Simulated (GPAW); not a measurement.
## Property calculation of SiPNH₄

System: SiPNH₄, SMILES N1[SiH2]P1.
Method: RPBE/dzp, RKS, dispersion TS, scalar-relativistic datasets (GPAW 26.7.0).

The geometry comes from this level: UFF from SMILES. Figures and captions count atoms from 1; the log counts them from 0 in places.

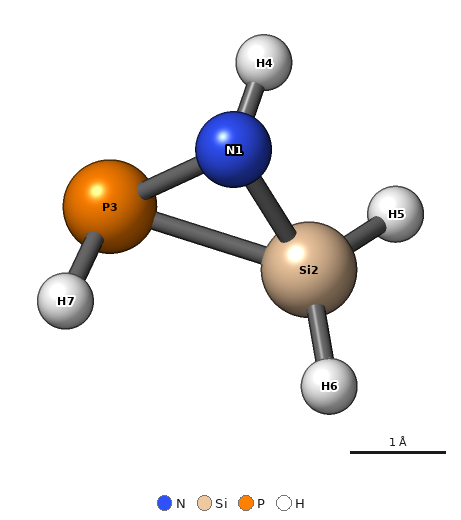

*The structure as given in the input (ball-and-stick view, seen at a tilt; atoms are numbered from 1 in the order of the input).*

## Input file (gs.py)
```python
from ase import Atoms
from ase.calculators.vdwcorrection import vdWTkatchenko09prl
from ase.io import write
from gpaw import GPAW
from gpaw.analyse.hirshfeld import HirshfeldPartitioning
from gpaw.analyse.vdwradii import vdWradii
from gpaw.mpi import world
from gpaw.utilities.adjust_cell import adjust_cell
from rdkit import Chem
from rdkit.Chem import AllChem

# Atomic positions
rd = Chem.AddHs(Chem.MolFromSmiles("N1[SiH2]P1"))
AllChem.EmbedMolecule(rd, randomSeed=815)
AllChem.UFFOptimizeMolecule(rd)
molecule = Atoms([a.GetSymbol() for a in rd.GetAtoms()], positions=rd.GetConformer().GetPositions())
write("start.xyz", molecule)
adjust_cell(molecule, 4.5, h=0.2)

# DFT calculator
gpaw_calc = GPAW(mode="lcao",
                 h=0.2,
                 legacy_gpaw=True,
                 xc="RPBE",
                 basis="dzp",
                 maxiter=100,
                 txt="-")
molecule.calc = vdWTkatchenko09prl(HirshfeldPartitioning(gpaw_calc), vdWradii(molecule.get_chemical_symbols(), "PBE", world=world))

energy = molecule.get_potential_energy()
print(f"Energy = {energy:.5f} eV")
homo, lumo = gpaw_calc.get_homo_lumo()
print(f"HOMO                    {homo:.3f} eV")
print(f"LUMO: {lumo:.3f} eV")
print(f"Gap                     {lumo - homo:.3f} eV")
```

Machine: 1 thread of Arm Neoverse V1, 24 GiB of memory available, shared host.

Launched with:
```bash
python gs.py > gs.log
```

## What the program printed
```
___ ___ ___ _ _ _
 |   |   |_  | | | |
 | | | | | . | | | |
 |__ |  _|___|_____|  26.7.0
 |___|_|

units:  Angstrom and eV
cores:  1
OpenMP: False

Versions:
  Python: 3.12.14
  ASE:    3.29.0
  Numpy:  2.5.5
  Scipy:  1.18.1
  Libxc:  7.0.0

        _gpaw.cpython-312-aarch64-linux-gnu.so

Input parameters:
  basis: dzp
  h: 0.2
  maxiter: 100
  mode: lcao
  xc: RPBE

System changes: positions, numbers, cell, pbc, initial_charges, initial_magmoms

Initialize ...

species:
  N:
    name:    Nitrogen
    Z:       7.0
    valence: 5
    core:    2
    charge:  0.0  # [|e|]
    file:    N.RPBE.gz
    compensation charges:
      type: gauss
      rc: 0.18  # [Å]
      lmax: 2
    cutoffs:
      filter: 1.11  # [Å]
      core: 0.96  # [Å]
    projectors
    | kind |    occ | energy [eV] | rcut [Å] |
    |------|--------|-------------|----------|
    |   2s |  2.000 |     -18.658 |    0.603 |
    |   2p |  3.000 |      -7.050 |    0.529 |
    |    s |        |       8.553 |    0.603 |
    |    p |        |      20.161 |    0.529 |
    |    d |        |       0.000 |    0.577 |

    LCAO basis set for N:
      Name: dzp
      File: N.dzp.basis.gz
      Number of radial functions: 5
      Number of spherical harmonics: 13
        l=0, rc=4.8594 Bohr: 2s-sz confined orbital
        l=1, rc=6.0625 Bohr: 2p-sz confined orbital
        l=0, rc=2.6094 Bohr: 2s-dz split-valence wave
        l=1, rc=3.2656 Bohr: 2p-dz split-valence wave
        l=2, rc=6.0625 Bohr: d-type Gaussian polarization
      Number of RI-basis functions 0

  Si:
    name:    Silicon
    Z:       14.0
    valence: 4
    core:    10
    charge:  0.0  # [|e|]
    file:    Si.RPBE.gz
    compensation charges:
      type: gauss
      rc: 0.33  # [Å]
      lmax: 2
    cutoffs:
      filter: 1.86  # [Å]
      core: 2.06  # [Å]
    projectors
    | kind |    occ | energy [eV] | rcut [Å] |
    |------|--------|-------------|----------|
    |   3s |  2.000 |     -10.793 |    1.058 |
    |   3p |  2.000 |      -4.075 |    1.058 |
    |    s |        |      16.418 |    1.058 |
    |    p |        |      23.136 |    1.058 |
    |    d |        |       0.000 |    1.058 |

    LCAO basis set for Si:
      Name: dzp
      File: Si.dzp.basis.gz
      Number of radial functions: 5
      Number of spherical harmonics: 13
        l=0, rc=6.8594 Bohr: 3s-sz confined orbital
        l=1, rc=9.0625 Bohr: 3p-sz confined orbital
        l=0, rc=3.8906 Bohr: 3s-dz split-valence wave
        l=1, rc=5.2344 Bohr: 3p-dz split-valence wave
        l=2, rc=9.0625 Bohr: d-type Gaussian polarization
      Number of RI-basis functions 0

  P:
    name:    Phosphorus
    Z:       15.0
    valence: 5
    core:    10
    charge:  0.0  # [|e|]
    file:    P.RPBE.gz
    compensation charges:
      type: gauss
      rc: 0.30  # [Å]
      lmax: 2
    cutoffs:
      filter: 1.69  # [Å]
      core: 1.81  # [Å]
    projectors
    | kind |    occ | energy [eV] | rcut [Å] |
    |------|--------|-------------|----------|
    |   3s |  2.000 |     -13.955 |    0.953 |
    |   3p |  3.000 |      -5.495 |    0.953 |
    |    s |        |      13.257 |    0.953 |
    |    p |        |      21.717 |    0.953 |
    |    d |        |       0.000 |    0.953 |

    LCAO basis set for P:
      Name: dzp
      File: P.dzp.basis.gz
      Number of radial functions: 5
      Number of spherical harmonics: 13
        l=0, rc=6.0938 Bohr: 3s-sz confined orbital
        l=1, rc=7.7031 Bohr: 3p-sz confined orbital
        l=0, rc=3.4375 Bohr: 3s-dz split-valence wave
        l=1, rc=4.4688 Bohr: 3p-dz split-valence wave
        l=2, rc=7.7031 Bohr: d-type Gaussian polarization
      Number of RI-basis functions 0

  H:
    name:    Hydrogen
    Z:       1.0
    valence: 1
    core:    0
    charge:  0.0  # [|e|]
    file:    H.RPBE.gz
    compensation charges:
      type: gauss
      rc: 0.15  # [Å]
      lmax: 2
    cutoffs:
      filter: 0.85  # [Å]
      core: 0.53  # [Å]
    projectors
    | kind |    occ | energy [eV] | rcut [Å] |
    |------|--------|-------------|----------|
    |   1s |  1.000 |      -6.572 |    0.476 |
    |    s |        |      20.639 |    0.476 |
    |    p |        |       0.000 |    0.476 |

    LCAO basis set for H:
      Name: dzp
      File: H.dzp.basis.gz
      Number of radial functions: 3
      Number of spherical harmonics: 5
        l=0, rc=6.4219 Bohr: 1s-sz confined orbital
        l=0, rc=3.6094 Bohr: 1s-dz split-valence wave
        l=1, rc=6.4219 Bohr: p-type Gaussian polarization
      Number of RI-basis functions 0

Reference energy: -18730.568437  # eV

Spin-paired calculation

Convergence criteria:
 Maximum [total energy] change in last 3 cyles: 0.0005 eV / valence electron
 Maximum integral of absolute [dens]ity change: 0.0001 electrons / valence electron
 Maximum integral of absolute [eigenst]ate change: 4e-08 eV^2 / valence electron
 Maximum number of scf [iter]ations: 100
 (Square brackets indicate name in SCF output, whereas a 'c' in
 the SCF output indicates the quantity has converged.)

Symmetries present (total): 1

  ( 1  0  0)
  ( 0  1  0)
  ( 0  0  1)

1 k-point (Gamma)
1 k-point in the irreducible part of the Brillouin zone
       k-points in crystal coordinates                weights
   0:     0.00000000    0.00000000    0.00000000          1/1

Wave functions: LCAO
  Diagonalizer: Serial LAPACK
  Atomic Correction: dense with blas
  Data-type: float

Occupation numbers: # Zero width

Eigensolver
   LCAO using direct dense diagonalizer

Densities:
  Coarse grid: 60*64*56 grid
  Fine grid: 120*128*112 grid
  Total Charge: 0.000000

Density mixing:
  Method: separate
  Backend: msr1
  Linear mixing parameter: 0.05
  old densities: 10
  Width of damping distribution: 1.1
  Damping of long wavelength oscillations: 1  # (no daming)

Hamiltonian:
  XC and Coulomb potentials evaluated on a 120*128*112 grid
  Using the RPBE Exchange-Correlation functional
  Interpolation: tri-quintic (5. degree polynomial)
  Poisson solver: FastPoissonSolver using
    Stencil: 6*3+1=19 point O(h^6) finite-difference Laplacian
    FFT axes: []
    FST axes: [np.int64(2), np.int64(0), np.int64(1)]

XC parameters: RPBE with 2 nearest neighbor stencil

Memory estimate:
  Process memory now: 347.91 MiB
  Calculator: 116.99 MiB
    Density: 78.99 MiB
      Arrays: 41.52 MiB
      Localized functions: 6.28 MiB
      Mixer: 31.19 MiB
    Hamiltonian: 27.64 MiB
      Arrays: 27.16 MiB
      XC: 0.00 MiB
      Poisson: 0.00 MiB
      vbar: 0.48 MiB
    Wavefunctions: 10.36 MiB
      C [qnM]: 0.01 MiB
      S, T [2 x qmm]: 0.05 MiB
      P [aqMi]: 0.00 MiB
      BasisFunctions: 10.30 MiB
      Eigensolver: 0.00 MiB

Total number of cores used: 1

Number of atoms: 7
Number of atomic orbitals: 59
Number of bands in calculation: 15
Number of valence electrons: 18
Bands to converge: occupied

... initialized

Initializing position-dependent things.

Density initialized from atomic densities
         .----------------------------.
        /|                            |
       / |                            |
      /  |                            |
     /   |                            |
    /    |                            |
   /     |                            |
  /      |                            |
 *       |                            |
 |       |        H                   |
 |       |        N                   |
 |       |           SHH              |
 |       |     HP                     |
 |       |                            |
 |       .----------------------------.
 |      /                            /
 |     /                            /
 |    /                            /
 |   /                            /
 |  /                            /
 | /                            /
 |/                            /
 *----------------------------*

Atomic positions and initial magnetic moments

Positions:
   0 N      5.255343    7.016745    6.470835    ( 0.0000,  0.0000,  0.0000)
   1 Si     6.672586    6.511733    5.517229    ( 0.0000,  0.0000,  0.0000)
   2 P      4.560358    6.015669    5.139763    ( 0.0000,  0.0000,  0.0000)
   3 H      5.070847    8.013869    6.220893    ( 0.0000,  0.0000,  0.0000)
   4 H      7.210761    7.630951    4.729165    ( 0.0000,  0.0000,  0.0000)
   5 H      7.439642    5.462294    6.204664    ( 0.0000,  0.0000,  0.0000)
   6 H      4.616290    4.786131    5.911325    ( 0.0000,  0.0000,  0.0000)

Unit cell:
           periodic     x           y           z      points  spacing
  1. axis:    no    12.000000    0.000000    0.000000    60     0.2000
  2. axis:    no     0.000000   12.800000    0.000000    64     0.2000
  3. axis:    no     0.000000    0.000000   11.200000    56     0.2000

  Lengths:  12.000000  12.800000  11.200000
  Angles:   90.000000  90.000000  90.000000

Effective grid spacing dv^(1/3) = 0.2000

iter:   1 00:00:02   -31.147328        c
iter:   2 00:00:03   -30.712604        c -0.66
iter:   3 00:00:04   -29.397482        c -0.70
iter:   4 00:00:04   -29.336727        c -1.17
iter:   5 00:00:05   -29.333808        c -1.83
iter:   6 00:00:05   -29.332966c       c -2.24
iter:   7 00:00:06   -29.332898c       c -2.84
iter:   8 00:00:06   -29.332888c       c -3.38
iter:   9 00:00:07   -29.332887c       c -3.90
iter:  10 00:00:08   -29.332887c       c -4.44c

Converged after 10 iterations.

Dipole moment: (0.253061, 0.116216, -0.128653) |e|*Ang

Energy contributions relative to reference atoms: (reference = -18730.568437)

Kinetic:        +33.409638
Potential:      -33.937406
External:        +0.000000
XC:             -29.110536
Entropy (-ST):   +0.000000
Local:           +0.305418
SIC:             +0.000000
--------------------------
Free energy:    -29.332887
Extrapolated:   -29.332887

 Band  Eigenvalues  Occupancy
    0    -21.42631    2.00000
    1    -14.62816    2.00000
    2    -12.75645    2.00000
    3    -10.45342    2.00000
    4     -9.61638    2.00000
    5     -8.48151    2.00000
    6     -7.96761    2.00000
    7     -6.07136    2.00000
    8     -5.36665    2.00000
    9     -1.12382    0.00000
   10     -0.61202    0.00000
   11     -0.00818    0.00000
   12      0.91394    0.00000
   13      1.91520    0.00000
   14      2.37397    0.00000

Fermi level: -3.24523

Gap: 4.243 eV
Transition (v -> c):
  (s=0, k=0, n=8, [0.00, 0.00, 0.00]) -> (s=0, k=0, n=9, [0.00, 0.00, 0.00])
No difference between direct/indirect transitions

Forces in eV/Ang:
  0 N     0.15080    1.03742    1.02271
  1 Si   -0.51207   -0.36430   -0.12309
  2 P    -0.56051   -0.47110   -0.80323
  3 H    -0.21856   -0.06847    0.26744
  4 H     0.62031    0.14666   -0.31992
  5 H     0.69667   -0.08959    0.13440
  6 H    -0.02156   -0.08387   -0.04066

vdWTkatchenko09prl
vdW correction: -0.47273567811403366
Energy:         -29.805623041255622

Forces in eV/Ang:
  0 N     0.14598    1.03122    1.09141
  1 Si   -0.15995   -0.24879   -0.02499
  2 P    -0.98782   -0.50258   -0.89545
  3 H    -0.13831   -0.26729    0.16032
  4 H     0.57124    0.13007   -0.29173
  5 H     0.64595   -0.07022    0.12766
  6 H     0.07800    0.03433   -0.02959
Energy = -29.80562 eV
HOMO                    -5.367 eV
LUMO: -1.124 eV
Gap                     4.243 eV
```

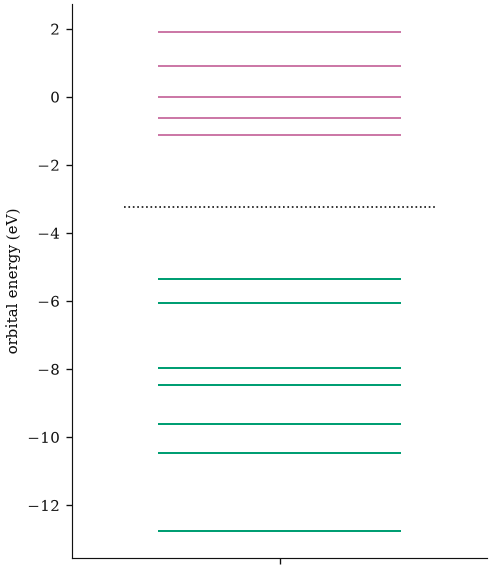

*Orbital energies near the frontier; the dotted line parts filled from empty levels, and levels within 0.02 eV of each other stand side by side.*

Highest filled −5.37 eV, lowest empty −1.12 eV, 4.25 eV apart.

## Summary

| quantity | value |
| --- | --- |
| outcome | converged |
| energy relative to the program's reference atoms | −29.8056 eV |
| dispersion energy | −0.017373 hartree |
| basis functions | 59 |
| largest force | 1.509 eV/Å |
| HOMO | −5.37 eV |
| LUMO | −1.12 eV |
| dipole moment | 1.47 D |
| wall time | 11 s |
| peak memory | 0.6 GiB |
